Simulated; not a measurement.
# CH3O3Tc (TcO3Me) (charge +1, doublet): what the fields show

```yaml
atoms:
  - { symbol: Tc, position_ang: [0.4499, 0.7814, 0.2992] }
  - { symbol: O, position_ang: [0.4077, 0.8194, 2.1200] }
  - { symbol: O, position_ang: [1.9956, 0.6760, -0.2695] }
  - { symbol: O, position_ang: [-0.3612, 2.0651, -0.3475] }
  - { symbol: C, position_ang: [-0.5095, -0.8854, -0.3728] }
  - { symbol: H, position_ang: [0.0208, -1.7460, 0.0756] }
  - { symbol: H, position_ang: [-0.4466, -0.9069, -1.4758] }
  - { symbol: H, position_ang: [-1.5566, -0.8036, -0.0293] }
```

Geometry: B3LYP-D4/def2-SVP; core potentials replace the inner electrons of Tc.

These are results of UKS PBE0-D4/def2-TZVP, not measurements.

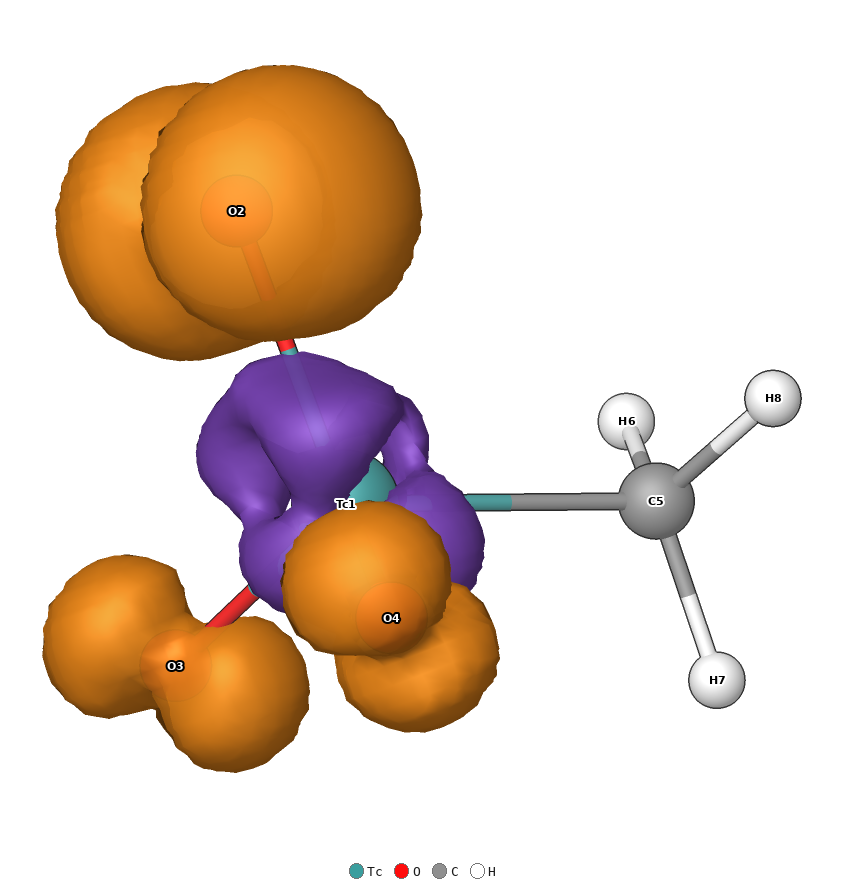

Figure 1. Isosurfaces of the spin density (α minus β) at +0.03 (orange) and −0.03 e/Å³ (purple), seen at a tilt.

Question: Describe the spin distribution.

Answer: The unpaired spin (1 electron) lies mostly on O2 (about 0.9), O3 (about 0.1) and O4 (about 0.1), in electrons by Hirshfeld's partition, with opposite, polarisation-induced spin on Tc1.

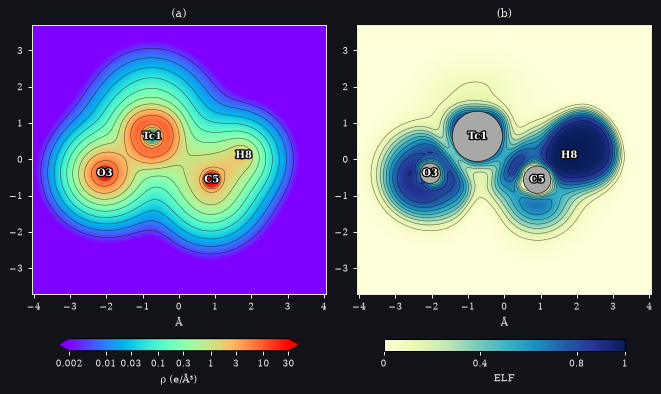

Figure 2. (a) electron density; (b) electron localisation function on the plane of atoms O3, Tc1 and C5. Grey discs cover the atomic cores in the ELF map.

Question: Read the bonding off the picture.

Answer:
- The plane passes through Tc, O, C and H nuclei.
- Tc–O (1.65 Å): the density is about 2.2 e/Å³ at the midpoint; the ELF peaks at about 0.80 in the valence shell of O, 0.5 Å from its nucleus, and drops to about 0.40 between the two atoms.
- C–Tc (2.04 Å): ρ is about 1.1 e/Å³ halfway; the ELF peaks at about 0.85 in the valence shell of C, 0.7 Å from its nucleus, and is about 0.60 at the midpoint.
- C–H (1.11 Å): ρ is about 2 e/Å³ halfway; the ELF climbs to about 1 towards the hydrogen, as it does in any bond to H: a covalent bond by its length.

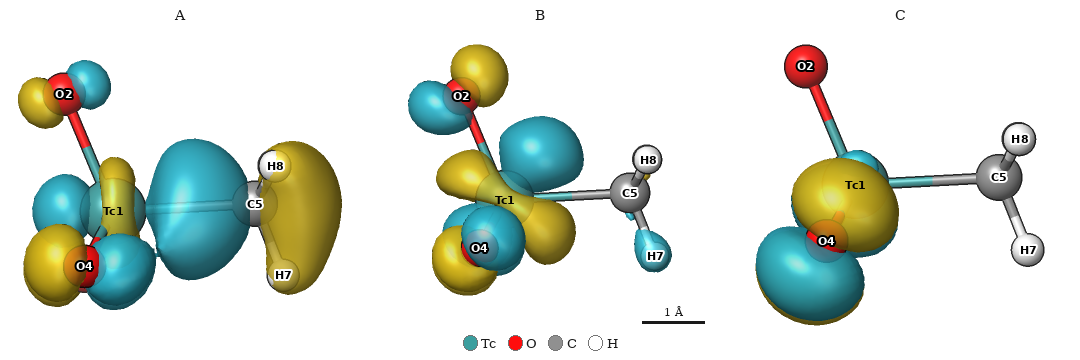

Figure 3. Three frontier orbitals at ±0.15 Å⁻³ᐟ² (yellow and cyan are the two phases), in no order.

Question: Which picture is the HOMO−1, the HOMO and the LUMO? All are α orbitals.

Answer: C is the HOMO−1 (α) (−16.59 eV). Its weight (Hirshfeld) is mainly on O3 (about 45 %) and O4 (about 45 %); largely a combination of lone pairs on O3 and O4. A is the HOMO (α) (−16.04 eV). By Hirshfeld shares it lies mainly on C5 (about 35 %), Tc1 (about 25 %), O3 (about 10 %) and O4 (about 10 %). B is the LUMO (α) (−10.66 eV). Its weight (Hirshfeld) is mainly on Tc1 (about 55 %), O2 (about 15 %), O3 (about 10 %) and O4 (about 10 %).

Question: What is the gap between the highest occupied and lowest empty α orbitals?

Answer: 5.38 eV between the orbital energies.

Timing: the PBE0-D4/def2-TZVP single point behind this (8 atoms in its input) needed 9.5 s of wall time on 4 threads of Arm Neoverse V2. Command: `dft run in.yaml --threads 4 --pin off --events-out ev --progress --plain --max-ram 3916MiB`. The host was shared, and the program was a development build.
